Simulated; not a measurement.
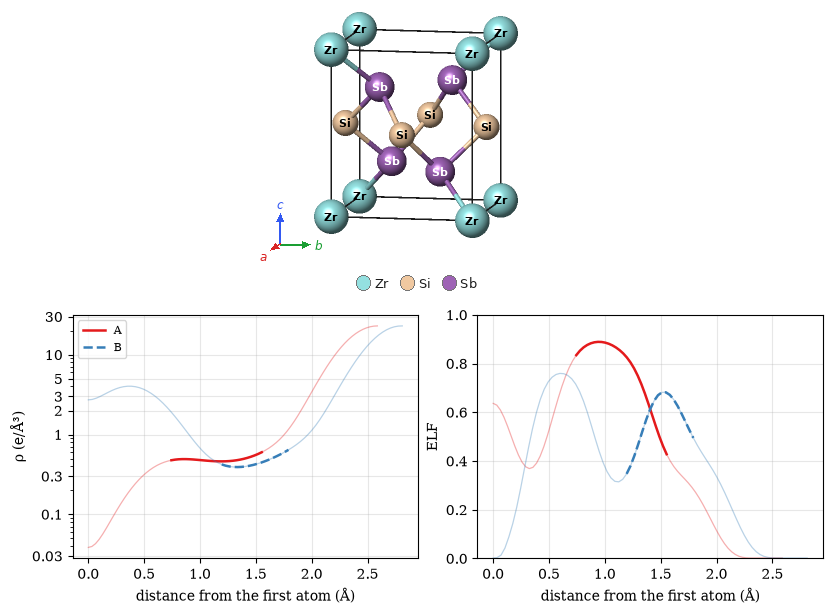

Figure 1: ZrSi2Sb4. Valence charge density (pseudo) and ELF along straight lines between neighbouring atoms. Thin, pale parts lie inside the atomic spheres. The structure is drawn too.

Space group P-42m; a cell that goes back to a database of computed crystals (as listed there, or changed since), not necessarily the ambient phase; started from the CdIn2Se4-111 prototype, which need not be the ambient phase.

Level of theory: DFT, PBEsol, plane waves, PAW.

In a PAW calculation such maps are meaningful between the atoms, not at the nuclei.

```yaml
crystal:
  lattice:
    - [5.61657, 0.00000, 0.00000]
    - [0.00000, 5.61657, 0.00000]
    - [0.00000, 0.00000, 6.59152]
  atoms:
    - { symbol: Zr, position: [0.00000, 0.00000, 0.00000] }
    - { symbol: Si, position: [0.50000, 0.00000, 0.50000] }
    - { symbol: Si, position: [0.00000, 0.50000, 0.50000] }
    - { symbol: Sb, position: [0.71452, 0.28548, 0.74806] }
    - { symbol: Sb, position: [0.28548, 0.28548, 0.25194] }
    - { symbol: Sb, position: [0.28548, 0.71452, 0.74806] }
    - { symbol: Sb, position: [0.71452, 0.71452, 0.25194] }
```

Q: Which curve belongs to which contact (Si–Sb and Zr–Sb)? The first atom named is at distance zero.

A: Curve A: Si–Sb (2.59 Å): ρ is about 0.47 e/Å³ halfway; the ELF peaks at about 0.90 in the valence shell of Si, 0.9 Å from its nucleus, and is about 0.75 at the midpoint. Curve B: Zr–Sb (2.81 Å): ρ at the midpoint is about 0.4 e/Å³; the ELF peaks at about 0.70 in the valence shell of Sb, 1.3 Å from its nucleus, and is about 0.60 at the midpoint.

Timing: the PBEsol relaxation behind this (7 atoms in its input) took 47 s on 4 threads of Arm Neoverse V1, with a peak memory of 0.61 GiB. The command was `dft run input.yaml --threads 4 --pin off --max-ram 4608MiB --backend cpu --events-out ev --progress --plain --runs-dir out`. The host was shared with other jobs. The program was a development build.
